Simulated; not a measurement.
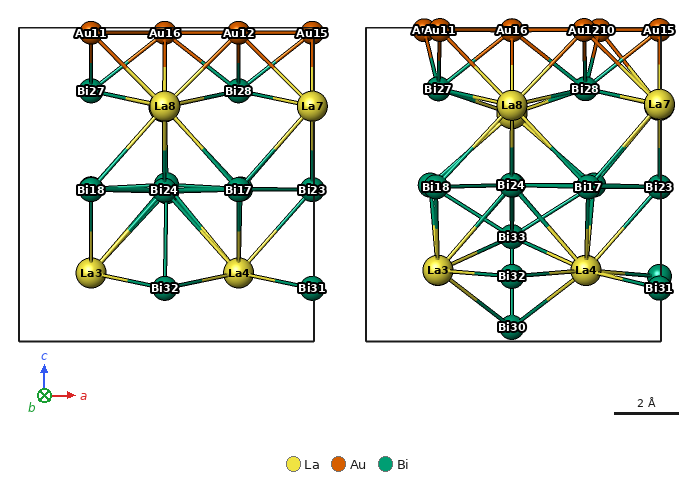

Two geometries of a defect cell of composition La8Bi17Au8, drawn at one scale. One is the start of a relaxation, the other its converged end. Style: ball-and-stick. Shown: the cell of the calculation (origin shifted), along the b axis.

These are results of DFT PBEsol, scalar-relativistic, plane waves, PAW, not measurements. Settings: plane-wave cutoff 420 eV; k-point mesh 2 × 2 × 2; occupations gaussian; smearing width 0.05 eV; mesh shifted by (0.5, 0.5, 0.5); no spin polarisation; atoms relaxed in a fixed cell; force threshold 0.03 eV/Å; at most 40 steps.

**Which geometry has the lower energy?**

The right one is the relaxed one. Atoms near the defect were shaken at random by about 0.05 Å in each direction, so part of the fall in energy undoes that. After 11 accepted moves (13 points after the start) the energy has fallen by 13.733 eV per cell of the calculation. Largest force component: 14 eV/Å at the start, 0.025 eV/Å at the end. The line search rejected the trial step at point 9 of the run. 1 step only repeated the SCF at the same geometry. The largest move is that of a Bi atom, 1.64 Å along −c. By element the largest moves are Bi 1.64 Å, Au 0.45 Å, La 0.23 Å. The lattice vectors keep their values. Some distances before and after: Bi–La 2.459 → 3.886 Å, Bi–La 4.182 → 3.160 Å, Bi–La 4.353 → 3.479 Å, Bi–La 4.296 → 3.476 Å. Cost: 6.7 min on 8 threads of Arm Neoverse V2 (shared host), peak memory 4.7 GiB.
